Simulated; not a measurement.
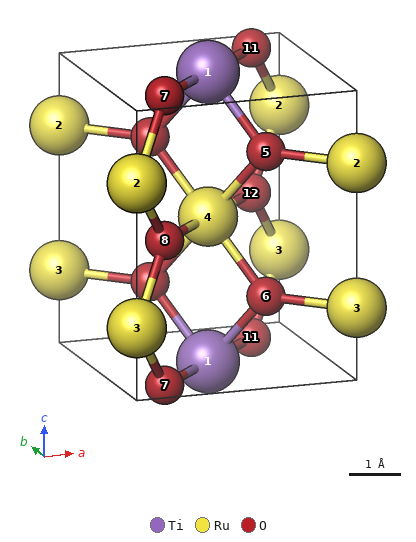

Figure 1. The structure (ball-and-stick view of the cell of the calculation, seen slightly off an axis; atoms are numbered from 1 in the order of the input). An atom can appear more than once, as a periodic image.

**Single-point calculation, with input and output: TiRu$_{3}$O$_{8}$ (part 1 of 2)**

TiRu$_{3}$O$_{8}$ (Cmmm, 12 atoms in the cell), computed with DFT PBE, scalar-relativistic, plane waves, PAW, spin-polarised.

The structure was made by a generator, so it may or may not be a known phase. Figures and captions count atoms from 1; the log counts them from 0 in places.

What the program printed:
```
Engine: dft, aarch64-unknown-linux-gnu
Pseudopotentials: kind: paw
Pseudopotential: Ti, paw, valence charge 12, recommended cutoff 420 eV (normal), Ti.paw
Pseudopotential: Ru, paw, valence charge 16, recommended cutoff 420 eV (normal), Ru.paw
Pseudopotential: O, paw, valence charge 6, recommended cutoff 420 eV (normal), O.paw
Functional definition: PBE
  parameter kappa = 0.804
  parameter beta = 0.06672455060314922
  exchange = pbe_x(kappa = kappa, mu = beta*pi^2/3)
  correlation = pbe_c(beta = beta)
Crystal: 12 atoms, lattice volume = 126.881 Å³
Basis set: ecut = 420 eV, 2483 PW (Γ), exchange–correlation on 64×64×80 points (8 copies of the dense FFT grid, shifted against one another)
Bands: 68, of which v1, the nominal top of the filled ones, is band 54 counted from 1 (53 counted from 0)
Symmetry: 8 space group operations
Space group: Cmmm (ITA 65), of the structure as read, at distance tolerance 5.0e-5 Å
Magnetic group: BNS 65.481 (UNI 579), of the structure as read, at distance tolerance 5.0e-5 Å
k-points: 21 of 64
Non-local potential: Ti, projectors of the file, l = 0: 3, l = 1: 2, l = 2: 3, l = 3: 1
Non-local potential: Ru, projectors of the file, l = 0: 3, l = 1: 2, l = 2: 2, l = 3: 1
Non-local potential: O, projectors of the file, l = 0: 2, l = 1: 2, l = 2: 1
PAW form: soft (Blöchl's): semilocal exchange-correlation on the pseudo side does not see the compensation charge
PAW one-centre angular grid: Ti, 590 points (default); XC on 64 Gauss nodes
PAW one-centre angular grid: Ru, 590 points (default); XC on 64 Gauss nodes
PAW one-centre angular grid: O, 110 points (default); XC on 64 Gauss nodes
Initial density: superposition of atomic densities (chi_scale 0.1, normalization cell, long waves kept (reshape's long-wave potential 0.05 eV rms))
Starting moments: Σ|m| = 4 μB on 4 of 12 sites
Starting magnetic order: compensated ferrimagnet; no operation exchanges its spin sublattices
Initial wavefunctions: pseudopotential atomic-orbital guess
Functional: x = pbe(κ = 0.804, μ = 0.2195149727645171), c = pbe(β = 0.06672455060314922)
SCF iter   1: F=—  HF=-24679.516814 eV  |F-HF|=—  |Δ(HF+E_count)|=         —  Δρ=1.29e-1 (↑1.29e-1 ↓1.26e-1)  dr2=1.76e2  dr2_m=3.61e-1  M=-0.372 μB ∫|m|=3.819 μB  β_m=0.30  ethr=3.10e-3  ⟨swp⟩=5.7  Hψ=9669  notcnv=0  defer=34
preconditioner: auto → Kerker (q_TF=auto, 2.656 Å⁻¹)  [metal: Δε(μ)=0.007 eV  Ē_g=10.138 eV  σ=0.100 eV  W_gap=0.04  n_scr=36 (ndim 8)  ℏωp=28.7 eV  f_vac=0.000  D(μ)=11.43/eV (n_scr^D=134)]
spin=Collinear: Kerker preconditioning applied to the charge; magnetization (m = ρ↑ − ρ↓) channel mixes plain (no charge-response kernel on spin).
SCF iter   2: F=—  HF=-24675.234624 eV  |F-HF|=—  |Δ(HF+E_count)|=    4.28e0  Δρ=7.81e-2 (↑4.21e-2 ↓7.81e-2)  dr2=1.34e1  dr2_m=9.08e-1  M=0.178 μB ∫|m|=2.091 μB  β_m=0.30  ethr=3.10e-3  ⟨swp⟩=3.8  Hψ=6256  notcnv=0  defer=174
SCF iter   3: F=—  HF=-24673.626221 eV  |F-HF|=—  |Δ(HF+E_count)|=    1.61e0  Δρ=4.87e-2 (↑3.47e-2 ↓4.87e-2)  dr2=4.83e0  dr2_m=4.52e-1  M=0.474 μB ∫|m|=2.039 μB  β_m=0.30  ethr=3.10e-3  ⟨swp⟩=2.5  Hψ=5821  notcnv=0  defer=237
SCF iter   4: F=—  HF=-24672.996024 eV  |F-HF|=—  |Δ(HF+E_count)|=   6.30e-1  Δρ=3.25e-2 (↑2.04e-2 ↓3.25e-2)  dr2=2.51e0  dr2_m=2.19e-1  M=0.230 μB ∫|m|=2.111 μB  β_m=0.30  ethr=3.10e-3  ⟨swp⟩=3.7  Hψ=6583  notcnv=0  defer=211
SCF iter   5: F=—  HF=-24672.991387 eV  |F-HF|=—  |Δ(HF+E_count)|=   4.64e-3  Δρ=2.06e-2 (↑2.06e-2 ↓1.30e-2)  dr2=1.55e0  dr2_m=1.10e-1  M=0.627 μB ∫|m|=2.283 μB  β_m=0.30  ethr=2.32e-3  ⟨swp⟩=2.6  Hψ=5530  notcnv=0  defer=249
SCF iter   6: F=—  HF=-24672.882970 eV  |F-HF|=—  |Δ(HF+E_count)|=   1.08e-1  Δρ=9.40e-3 (↑7.19e-3 ↓9.40e-3)  dr2=1.06e-1  dr2_m=6.46e-2  M=0.490 μB ∫|m|=2.173 μB  β_m=0.30  ethr=1.43e-3  ⟨swp⟩=2.4  Hψ=3802  notcnv=0  defer=254
SCF iter   7: F=—  HF=-24672.901497 eV  |F-HF|=—  |Δ(HF+E_count)|=   1.85e-2  Δρ=8.07e-3 (↑8.07e-3 ↓6.10e-3)  dr2=9.86e-2  dr2_m=3.82e-2  M=0.575 μB ∫|m|=2.183 μB  β_m=0.30  ethr=9.77e-5  ⟨swp⟩=2.1  Hψ=4935  notcnv=0  defer=248
Mixer restart at iter 7: flushing history
spin-set hold released at iteration 7 (site moments contracting): the magnetisation degrees of freedom join the quasi-Newton model from the next iteration; the mixer history was flushed
SCF iter   8: F=—  HF=-24672.902895 eV  |F-HF|=—  |Δ(HF+E_count)|=   1.40e-3  Δρ=5.03e-3 (↑4.82e-3 ↓5.03e-3)  dr2=2.68e-2  dr2_m=2.23e-2  M=0.553 μB ∫|m|=2.148 μB  β_m=0.50  ethr=9.13e-5  ⟨swp⟩=2.0  Hψ=3484  notcnv=0  defer=247
SCF iter   9: F=—  HF=-24672.915105 eV  |F-HF|=—  |Δ(HF+E_count)|=   1.22e-2  Δρ=4.26e-3 (↑4.26e-3 ↓3.10e-3)  dr2=6.87e-2  dr2_m=7.73e-3  M=0.626 μB ∫|m|=2.115 μB  β_m=0.55  ethr=2.49e-5  ⟨swp⟩=2.0  Hψ=3590  notcnv=0  defer=247
SCF iter  10: F=—  HF=-24672.919608 eV  |F-HF|=—  |Δ(HF+E_count)|=   4.50e-3  Δρ=3.43e-3 (↑2.68e-3 ↓3.43e-3)  dr2=8.99e-2  dr2_m=1.45e-3  M=0.545 μB ∫|m|=2.071 μB  β_m=0.45  ethr=2.49e-5  ⟨swp⟩=2.0  Hψ=3751  notcnv=0  defer=237
SCF iter  11: F=—  HF=-24672.917117 eV  |F-HF|=—  |Δ(HF+E_count)|=   2.49e-3  Δρ=1.10e-3 (↑5.65e-4 ↓1.10e-3)  dr2=7.80e-3  dr2_m=2.32e-4  M=0.583 μB ∫|m|=2.061 μB  β_m=0.61  ethr=2.49e-5  ⟨swp⟩=1.4  Hψ=2967  notcnv=0  defer=224
SCF iter  12: F=—  HF=-24672.917387 eV  |F-HF|=—  |Δ(HF+E_count)|=   2.70e-4  Δρ=6.05e-4 (↑4.14e-4 ↓6.05e-4)  dr2=1.46e-3  dr2_m=1.16e-4  M=0.593 μB ∫|m|=2.040 μB  β_m=0.71  ethr=7.22e-6  ⟨swp⟩=1.0  Hψ=2692  notcnv=0  defer=224
SCF iter  13: F=—  HF=-24672.917645 eV  |F-HF|=—  |Δ(HF+E_count)|=   2.58e-4  Δρ=3.52e-4 (↑2.24e-4 ↓3.52e-4)  dr2=1.94e-4  dr2_m=7.65e-5  M=0.590 μB ∫|m|=1.999 μB  β_m=0.86  ethr=1.35e-6  ⟨swp⟩=2.0  Hψ=4039  notcnv=0  defer=224
SCF iter  14: F=—  HF=-24672.917735 eV  |F-HF|=—  |Δ(HF+E_count)|=   8.98e-5  Δρ=2.63e-4 (↑2.00e-4 ↓2.63e-4)  dr2=1.68e-4  dr2_m=2.95e-5  M=0.586 μB ∫|m|=1.972 μB  β_m=0.88  ethr=1.80e-7  ⟨swp⟩=2.0  Hψ=4395  notcnv=0  defer=224
SCF iter  15: F=—  HF=-24672.917770 eV  |F-HF|=—  |Δ(HF+E_count)|=   3.49e-5  Δρ=2.07e-4 (↑1.73e-4 ↓2.07e-4)  dr2=7.13e-5  dr2_m=2.41e-5  M=0.580 μB ∫|m|=1.943 μB  β_m=0.94  ethr=1.56e-7  ⟨swp⟩=2.0  Hψ=4237  notcnv=0  defer=222
SCF iter  16: F=—  HF=-24672.917487 eV  |F-HF|=—  |Δ(HF+E_count)|=   2.83e-4  Δρ=1.08e-4 (↑1.08e-4 ↓6.30e-5)  dr2=2.15e-5  dr2_m=5.53e-6  M=0.573 μB ∫|m|=1.917 μB  β_m=0.97  ethr=6.61e-8  ⟨swp⟩=2.0  Hψ=4790  notcnv=0  defer=222
SCF iter  17: F=—  HF=-24672.917503 eV  |F-HF|=—  |Δ(HF+E_count)|=   1.60e-5  Δρ=9.53e-5 (↑8.84e-5 ↓9.53e-5)  dr2=3.28e-5  dr2_m=4.83e-6  M=0.564 μB ∫|m|=1.898 μB  β_m=0.87  ethr=1.99e-8  ⟨swp⟩=2.0  Hψ=4819  notcnv=0  defer=222
SCF iter  18: F=—  HF=-24672.917508 eV  |F-HF|=—  |Δ(HF+E_count)|=   5.65e-6  Δρ=5.09e-5 (↑5.09e-5 ↓3.53e-5)  dr2=6.27e-6  dr2_m=7.60e-7  M=0.556 μB ∫|m|=1.876 μB  β_m=0.86  ethr=1.99e-8  ⟨swp⟩=2.0  Hψ=4892  notcnv=0  defer=222
SCF iter  19: F=—  HF=-24672.917510 eV  |F-HF|=—  |Δ(HF+E_count)|=   1.49e-6  Δρ=3.77e-5 (↑3.35e-5 ↓3.77e-5)  dr2=4.15e-6  dr2_m=6.42e-7  M=0.552 μB ∫|m|=1.870 μB  β_m=0.82  ethr=5.81e-9  ⟨swp⟩=2.0  Hψ=4183  notcnv=0  defer=222
SCF iter  20: F=—  HF=-24672.917510 eV  |F-HF|=—  |Δ(HF+E_count)|=   2.00e-7  Δρ=2.76e-5 (↑2.30e-5 ↓2.76e-5)  dr2=5.11e-6  dr2_m=2.12e-7  M=0.550 μB ∫|m|=1.867 μB  β_m=0.79  ethr=3.84e-9  ⟨swp⟩=2.0  Hψ=4293  notcnv=0  defer=222
SCF iter  21: F=—  HF=-24672.917510 eV  |F-HF|=—  |Δ(HF+E_count)|=   3.34e-7  Δρ=2.89e-5 (↑2.89e-5 ↓2.65e-5)  dr2=3.76e-6  dr2_m=3.83e-7  M=0.547 μB ∫|m|=1.865 μB  β_m=0.75  ethr=3.84e-9  ⟨swp⟩=2.0  Hψ=3549  notcnv=0  defer=222
SCF iter  22: F=—  HF=-24672.917511 eV  |F-HF|=—  |Δ(HF+E_count)|=   9.40e-8  Δρ=2.39e-5 (↑2.39e-5 ↓2.12e-5)  dr2=2.60e-6  dr2_m=2.75e-7  M=0.546 μB ∫|m|=1.865 μB  β_m=0.88  ethr=3.48e-9  ⟨swp⟩=1.0  Hψ=2630  notcnv=0  defer=222
SCF iter  23: F=—  HF=-24672.917511 eV  |F-HF|=—  |Δ(HF+E_count)|=   1.92e-7  Δρ=1.33e-5 (↑1.33e-5 ↓1.33e-5)  dr2=5.77e-7  dr2_m=6.94e-8  M=0.545 μB ∫|m|=1.865 μB  β_m=0.76  ethr=2.40e-9  ⟨swp⟩=1.6  Hψ=2923  notcnv=0  defer=222
SCF iter  24: F=—  HF=-24672.917511 eV  |F-HF|=—  |Δ(HF+E_count)|=   6.38e-9  Δρ=7.76e-6 (↑7.76e-6 ↓6.12e-6)  dr2=3.29e-7  dr2_m=2.39e-8  M=0.543 μB ∫|m|=1.865 μB  β_m=0.85  ethr=5.34e-10  ⟨swp⟩=2.0  Hψ=4136  notcnv=0  defer=222
iter 25 did not close the SCF: its close was put off for a magnetic moment that had not settled (scf_convergence_deferred on its scf_iter line)
SCF iter  25: F=-24672.917511 eV  HF=-24672.917511 eV  |F-HF|=3.61e-8  |Δ(HF+E_count)|=   9.39e-9  Δρ=3.46e-6 (↑3.16e-6 ↓3.46e-6)  dr2=5.58e-8  dr2_m=6.55e-9  M=0.543 μB ∫|m|=1.865 μB  β_m=0.93  ethr=9.26e-11  ⟨swp⟩=9.5  Hψ=10864  notcnv=0
SCF iter  26: F=-24672.917511 eV  HF=-24672.917511 eV  |F-HF|=1.98e-8  |Δ(HF+E_count)|=   1.26e-8  Δρ=2.42e-6 (↑2.25e-6 ↓2.42e-6)  dr2=2.77e-8  dr2_m=5.59e-10  M=0.543 μB ∫|m|=1.865 μB  ethr=5.17e-11  ⟨swp⟩=2.0  Hψ=8382  notcnv=0
SCF 1 converged in 26 iterations: F = -24672.917511 eV  dr2 = 2.77e-8
  greatest PAW one-centre occupation: 0.999 electrons in one spin orbital (limit 2), on the Ti atom at site 0 (counted from 0), in its partial waves of l = 0
```

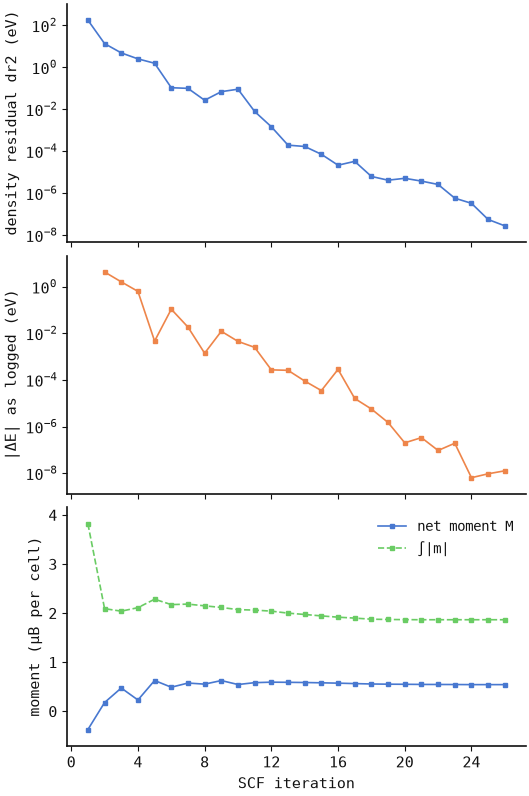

Figure 2. Convergence of the self-consistent field: density residual dr2, size of the energy change and magnetic moment against the SCF iteration. The residual comes down, with one marked jump up, by a factor of about 2.5, at step 9. The net moment goes from −0.4 to 0.5 μB per cell.

```
SCF converged after 26 iterations
Magnetization: 0.5425 μB (54.2713 up, 53.7287 down)
Absolute magnetization: 1.8700 μB (∫|ρ↑−ρ↓|, with the PAW one-centre terms)
Spin contamination: 0.4675 ħ² per cell (⟨S²⟩ above its minimum at these occupations)
Per-site moments (μB) at R_I (Å): [(0.0021493863604358657, 0.8077387641756525), (0.36483893609648826, 0.8077387641756524), (0.3648389360964883, 0.8077387641756525), (-0.3981355077120422, 0.8077387641756526), (-0.022376151241806468, 0.8077387641756525), (-0.022376151241806492, 0.8077387641756526), (0.043338534536691, 0.8077387641756524), (0.03682832487490537, 0.8077387641756525), (-0.022376151241806586, 0.8077387641756525), (-0.02237615124180653, 0.8077387641756526), (0.04333853453669092, 0.8077387641756525), (0.036828324874905276, 0.8077387641756526)]
Free energy (F): -24672.917511 eV
Harris-Foulkes:  -24672.917511 eV  (|F-HF|=1.98e-8)
Internal energy: -24672.862958 eV  (E = F + TS)
E sigma→0 (E₀):  -24672.890234 eV
Entropy (-TS):   -0.054553 eV (-4.546 meV/atom)
Fermi energy:    12.186499 eV
--- Per-component energies (eV) ---
  E_band       = -782.609304
  E_kinetic    = 3201.931720
  E_local      = -8898.035803  (includes V_loc(G=0)·N_el)
  E_nonlocal   = 1419.608226
  E_hartree    = 3094.893759
  E_xc         = -1251.542166
  E_vxc        = -1582.630977  (∫ρ·V_xc dr)
  E_paw        = -12689.918007  (= ΣΔE_a)
  E_vpaw       = -1113.295526  (= ΣTr[D̂ρ^β])
  E_aug_tail   = 0.019328  (compensation charges beyond the density's cutoff)
  E_ewald      = -9549.820016
  E_smearing   = -0.054553  (= −TS)
  E_closure    = 0.000000  (closes the sum)
  Σ components = -24672.917511   (vs F -24672.917511, Δ=0.00e0)
--- Forces (eV/Å), atoms counted from 1 ---
  atom   1  Ti     0.00000000     0.00000000    -0.00000000
  atom   2  Ru    -0.00000000     0.00000000    -0.63331335
  atom   3  Ru     0.00000000     0.00000000     0.63331335
  atom   4  Ru     0.00000000     0.00000000    -0.00000000
  atom   5  O     -0.00000000    -0.84070459     0.45001030
  atom   6  O      0.00000000    -0.84070459    -0.45001030
  atom   7  O      0.39194081     0.00000000     0.00000000
  atom   8  O      0.93523272     0.00000000     0.00000000
  atom   9  O     -0.00000000     0.84070459     0.45001030
  atom  10  O      0.00000000     0.84070459    -0.45001030
  atom  11  O     -0.39194081     0.00000000    -0.00000000
  atom  12  O     -0.93523272     0.00000000    -0.00000000
  max |Σ_I F_I| component: 2.22e-16 eV/Å
```

Time and hardware: the PBE single point behind this (12 atoms in its input) took 12 s on 4 threads of Arm Neoverse V2, with a peak memory of 0.71 GiB. Launch command: `dft run input.yaml --threads 4 --pin off --max-ram 8192MiB --backend cpu --events-out ev --progress --plain --runs-dir out`. The host was shared, so the time is rough. The program was a development build.
